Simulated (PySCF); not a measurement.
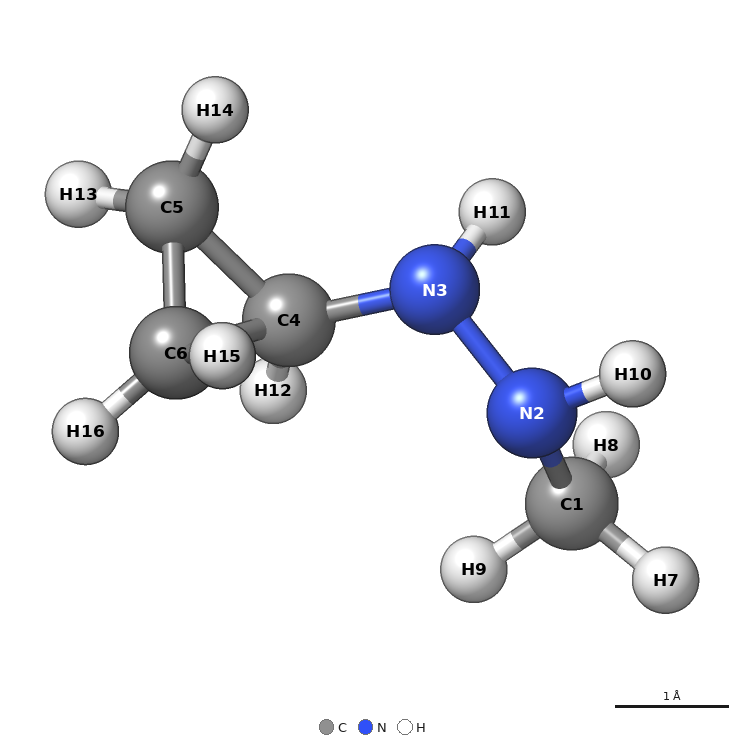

Orthographic view with a scale bar. Geometry: a frame of a GFN2-xTB molecular-dynamics simulation, not a minimum.

Give an XYZ file in the frame of the picture: x to the right, y up, z towards the viewer, origin at the mean of the atomic positions.

```xyz
16
C4H10N2
C    1.79  -1.28  -0.77
N    1.44  -0.48   0.47
N    0.58   0.62   0.27
C   -0.72   0.35  -0.21
C   -1.76   1.35   0.18
C   -1.73   0.06   0.86
H    2.63  -1.96  -0.48
H    2.10  -0.76  -1.56
H    0.92  -1.87  -1.03
H    2.33  -0.13   0.88
H    1.09   1.31  -0.31
H   -0.86  -0.28  -1.12
H   -2.59   1.47  -0.50
H   -1.38   2.22   0.68
H   -1.31   0.03   1.86
H   -2.53  -0.64   0.76
```

Timing: the PBE0/pcSseg-1 NMR shielding run behind this (16 atoms in its input) took 40 s of wall time on one thread (processor not recorded).
